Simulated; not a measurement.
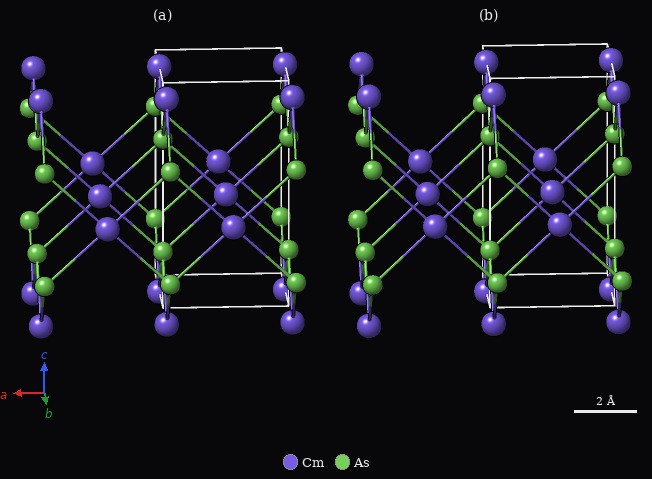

The structure of crystalline CmAs (built on the PtS type) (coarse preliminary run) before (left) and after (right) a relaxation, at one scale.

A ball-and-stick model of the cell of the calculation, repeated 2 × 2 × 1 with one cell outlined, seen from a free direction.

Case: volume 32.508 Å^3/atom.

All numbers below come from DFT PBEsol, scalar-relativistic, plane waves, PAW.

Input file:
```yaml
crystal:
  lattice:
    - [4.1264193419, 0.0, 0.0]
    - [0.0, 4.1264193419, 0.0]
    - [0.0, 0.0, 7.6366606078]
  atoms:
    - { symbol: Cm, position: [0.0, 0.5, 0.0], spin: 7.26 }
    - { symbol: Cm, position: [0.5, 0.0, 0.5], spin: 7.26 }
    - { symbol: As, position: [0.0, 0.0, 0.25] }
    - { symbol: As, position: [0.0, 0.0, 0.75] }
basis:
  ecutwfc: 420
  ecutrho_ratio: 4
kpoints:
  mp_grid: { grid: [4, 4, 4] }
hamiltonian:
  xc: pbesol
scf:
  occupations: { method: gaussian, width: 0.05 }
output:
  forces: true
  stress: true
  eigenvalues: true
  populations: true
magnetization:
  spin_polarized: true
relax:
  f_tol: 0.04
  max_steps: 40
  cell: { stress_tol: 0.4, fix: [volume] }
```

Summarise the run.

The atoms keep their places relative to the cell (all moves are under 0.005 Å). The drawn cell changes at constant volume: a = b 4.126 → 4.090 Å (−0.9 %), c 7.637 → 7.772 Å (+1.8 %). Some distances before and after: Cm1–As3 2.811 → 2.821 Å. The space group stays P4_2/mmc (No. 131). Over 1 accepted move (2 points after the start) the energy falls by 6.7 meV per cell of the calculation. All forces vanish by symmetry, so only the cell relaxes. The pressure goes from −0.30 to −0.68 GPa. At 1 point the geometry stayed and the basis and grid were re-selected for the new cell (energy shift of 0.1 meV per cell of the calculation at most each time). The run may lie on a higher electronic state than the lowest, so the end point isn't shown to be the ground-state structure.

Limits of the set-up: the k-point mesh is coarse for a cell with partly filled bands.

The PBEsol fixed-volume relaxation behind this (4 atoms in its input) took 17 s of wall time on 4 threads (processor not recorded). The program was a development build.
